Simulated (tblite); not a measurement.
# CH$_{6}$PSi (charge −1): energy and gradient calculation

CH$_{6}$PSi, charge −1, multiplicity 3, SMILES [SiH3]C[PH-], computed with GFN1-xTB, R-SCC (tblite 0.8.0).

The run did not end well. The geometry is that of the parent species in another charge or spin state. The geometry comes from this level: GFN2-xTB.

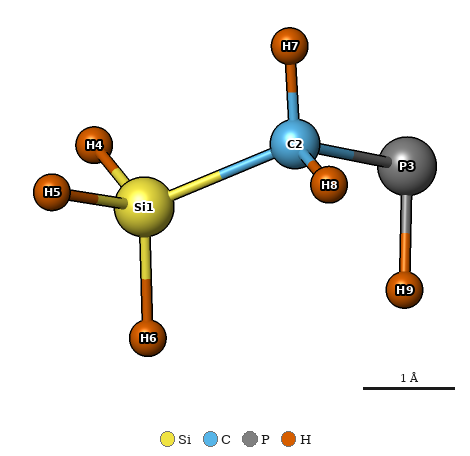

Fig. 1: The input geometry (ball-and-stick view, seen at a tilt; atoms are numbered from 1 in the order of the input). Bond lengths as drawn: C–H 1.09 Å, C–P 1.87 Å, C–Si 1.88 Å, H–P 1.37 Å and H–Si 1.46 to 1.49 Å.

### The input (script.py)
```python
"""GFN1-xTB energy and gradient"""
import json
import numpy as np
from tblite.interface import Calculator
from tblite.interface import symbols_to_numbers

symbols = list(map(str, np.loadtxt("input.xyz", skiprows=2, usecols=0, dtype=str, ndmin=1)))
numbers = np.array(symbols_to_numbers(symbols))
positions = np.loadtxt("input.xyz", skiprows=2, usecols=(1, 2, 3), ndmin=2) / 0.52917721

calculator = Calculator("GFN1-xTB", numbers, positions, charge=-1, uhf=2)
calculator.set("verbosity", 0)
calculator.set("accuracy", 0.1)
res = calculator.singlepoint()

print(f"total energy: {res.get('energy') * 27.211386:.8f} eV")
eps = np.atleast_2d(res.get("orbital-energies")) * 27.211386
occ = np.atleast_2d(res.get("orbital-occupations"))
filled = occ.sum(axis=0) if eps.shape[0] == 1 else occ[0]
homo = np.nonzero(filled > 0.5)[0].max()
print(f"HOMO {eps[0, homo]:.4f} eV")
if homo + 1 < eps.shape[1]:
    print(f"LUMO {eps[0, homo + 1]:.4f} eV, gap {eps[0, homo + 1] - eps[0, homo]:.4f} eV")
mu = res.get("dipole") * 2.541746
print(f"|mu|: {np.linalg.norm(mu):.4f} D, components " + " ".join(f"{c:.4f}" for c in mu))
q = res.get("charges")
g = res.get("gradient")
print("atom     charge      dE/dx        dE/dy        dE/dz   (Eh/bohr)")
for i, s in enumerate(symbols):
    print(f"{s:<2}{i + 1:<3} {q[i]:9.4f} {g[i, 0]:12.7f} {g[i, 1]:12.7f} {g[i, 2]:12.7f}")
print(f"gradient norm {np.linalg.norm(g):.6f} Eh/bohr")
out = {k: np.asarray(res.get(k)).tolist() for k in ("energy", "gradient", "charges", "dipole", "orbital-energies", "orbital-occupations")}
out.update(symbols=symbols, positions=(positions * 0.529177210903).tolist())
json.dump(out, open("results.json", "w"))
```

### File input.xyz
```
9

Si    -0.853540     0.242740    -0.615860
C      0.898270    -0.137970    -0.049350
P      0.828870    -1.136870     1.529700
H     -1.624840    -0.963790    -0.923120
H     -0.849130     1.052440    -1.867700
H     -1.597930     1.064120     0.349380
H      1.417680    -0.764720    -0.778630
H      1.502470     0.760760     0.100680
H      0.278150    -0.116710     2.254910
```

Run on 1 thread of Intel Xeon @ 2.70GHz, 189 GiB of memory available, shared host.

Launch command:
```bash
python script.py
```

### The program's output
```
tblite.exceptions.TBLiteRuntimeError: SCF not converged in 250 cycles
```

### Outcome

```tsv
quantity	value
outcome	not converged
wall time	0.9 s
peak memory	0.067 GiB
```

The run did not converge. Its last values are not results. The record of the run, not the program, notes: no spin polarisation.
